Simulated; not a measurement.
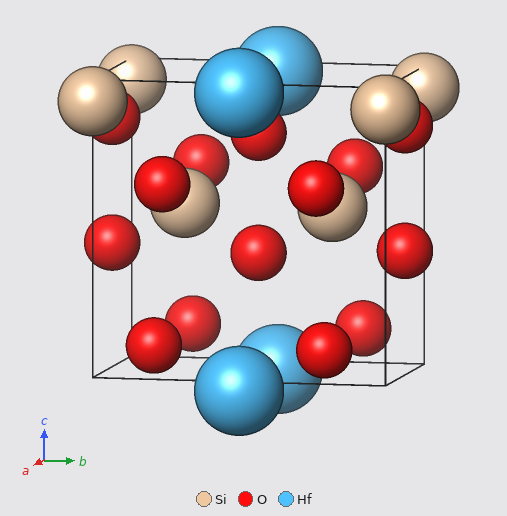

View slightly off an axis, drawn as a spheres-only model. The lines enclose the conventional unit cell; boundary atoms appear with their images.

HfSi3O8, space group Pmm2 (No. 25), a = 3.44 Å, b = 5.82 Å, c = 5.82 Å, α = 90.00°, β = 90.00°, γ = 90.00°.

Results below were computed with an electronic-structure code, difference of finished runs, DFT, r2SCAN, plane waves, PAW; the settings were 500 eV cutoff.

### How large a gap does the method give, if there is one?

An insulator at this level, with a gap of 4.67 eV.

The initial geometry was a structure type filled with these elements by a generator (whether the compound takes this form wasn't checked). Earlier steps of the study may have refined or changed the cell and positions. A calculation with the program used it as input.
